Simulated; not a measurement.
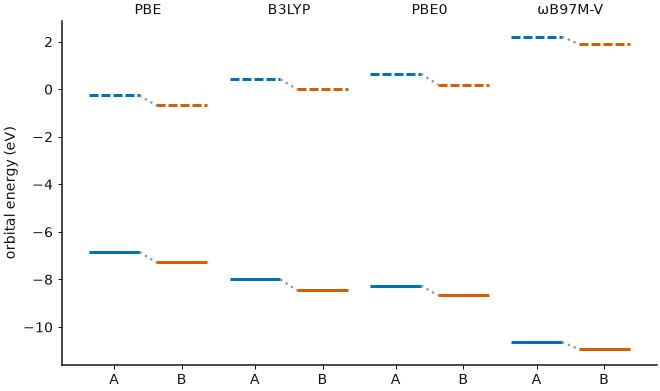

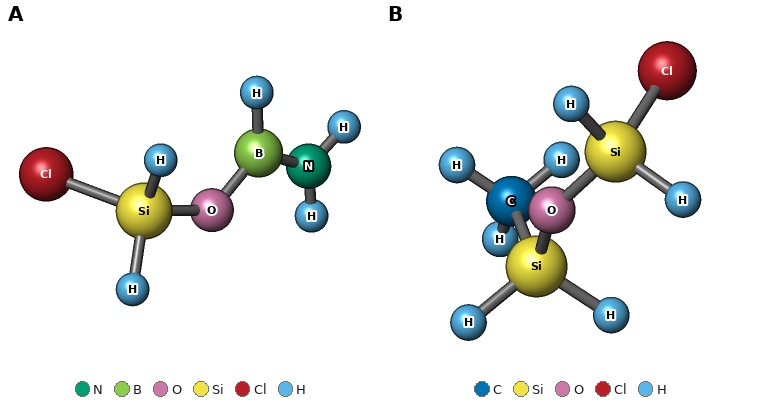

One change: A, BSiNH₅OCl (SMILES NBO[SiH2]Cl), becomes B, CH₇ClOSi₂ (SMILES C[SiH2]O[SiH2]Cl). BNH₃ (bound through B) on O is replaced by CH₅Si (bound through Si). HOMO (solid) and LUMO (dashed) computed in def2-TZVPP at PBE0-D4/def2-TZVP geometries, both minima by their frequencies, gas phase. Empty levels above zero depend strongly on the basis.

> What does the change do to HOMO and LUMO?

PBE: the HOMO falls by 0.43 eV, the LUMO falls by 0.42 eV, and the separation goes from 6.59 to 6.60 eV. B3LYP: the HOMO falls by 0.46 eV, the LUMO falls by 0.42 eV, and the separation goes from 8.42 to 8.46 eV. PBE0: the HOMO falls by 0.41 eV, the LUMO falls by 0.45 eV, and the separation goes from 8.90 to 8.86 eV. ωB97M-V: the HOMO falls by 0.29 eV, the LUMO falls by 0.32 eV, and the separation goes from 12.85 to 12.83 eV.

> Do the functionals agree on the effect?

They agree on the direction for both levels; the HOMO shift lies between −0.46 and −0.29 eV and the LUMO shift between −0.45 and −0.32 eV, while the separations themselves differ by up to 6.3 eV between functionals.

Known limits of this run: one conformer of each flexible molecule.
